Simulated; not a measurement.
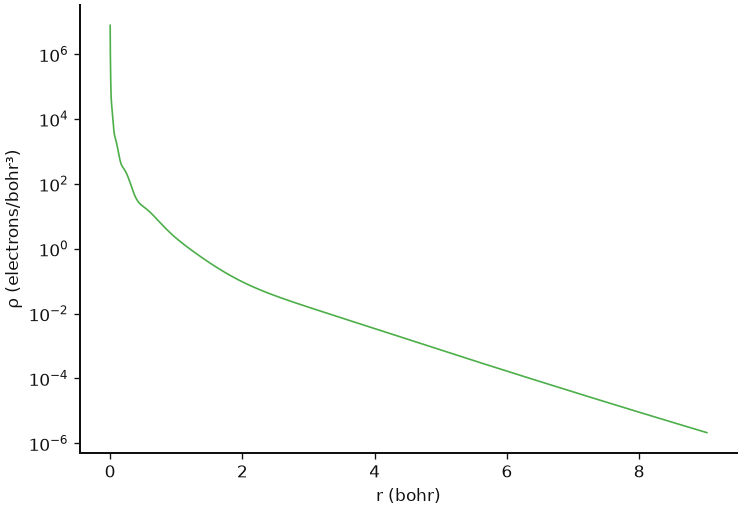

The neutral seaborgium atom in the configuration [Rn] 5f14 6d4 7s2. Method: scalar-relativistic Kohn-Sham, PBE, spin-unpolarised, spherical densities, point nucleus; computed with the in-house radial solver.

The plot shows the electron density ρ(r) on a logarithmic scale.

Read the plot.

Answer. The density falls from 7.8×10⁶ electrons/bohr³ at the inner end (r = 0.00047 bohr) to 0.001 at r = 4.81 bohr, a common measure of the size of an atom or ion. The steps in the slope mark the shells; the radial density has its minima at 0.014, 0.060, 0.17 and 0.46 bohr.

Time and hardware: the run behind this needed 0.3 s of wall time on one thread (processor not recorded).
